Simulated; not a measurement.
# How the lattice of TiC takes up heat

A single layer of TiC with a square cell, 2.2 Å from its lowest to its highest nuclei, a = 2.993 Å in the plane. The phonons behind the curve were computed with PBE by linear response on a 4 × 4 × 1 mesh of wavevectors (a plane-wave cutoff of 420 eV and 16 × 16 × 1 k-points).

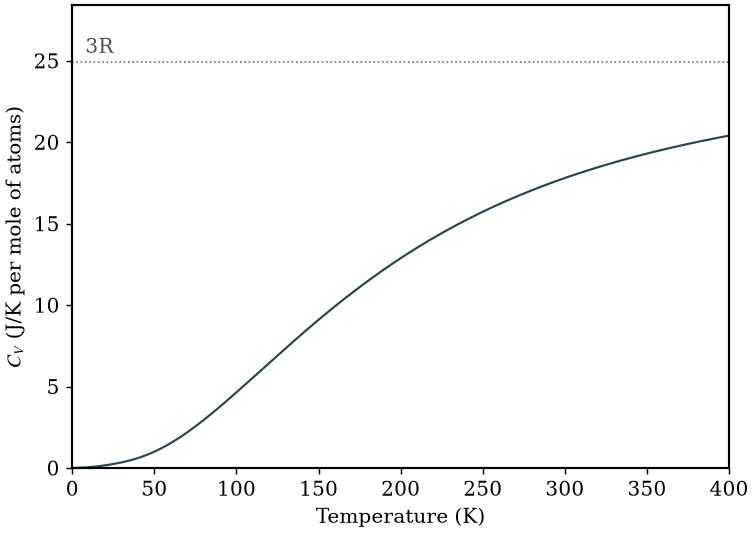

At 300 K the heat capacity is 17.8 J/K per mole of atoms, 71 % of the classical 3R = 24.9. Half of 3R is reached at 194 K. The highest phonon frequency is 728 cm⁻¹, which corresponds to 1048 K: far below that temperature the stiffest modes are hardly excited. All of this is harmonic, at constant volume.

Measured cost: 15 min on 4 threads of Arm Neoverse V2, shared host (DFPT phonons, PBE, TiC, 4 atoms, k-mesh 16×16×1, cutoff 420 eV, q-mesh 4×4×1).
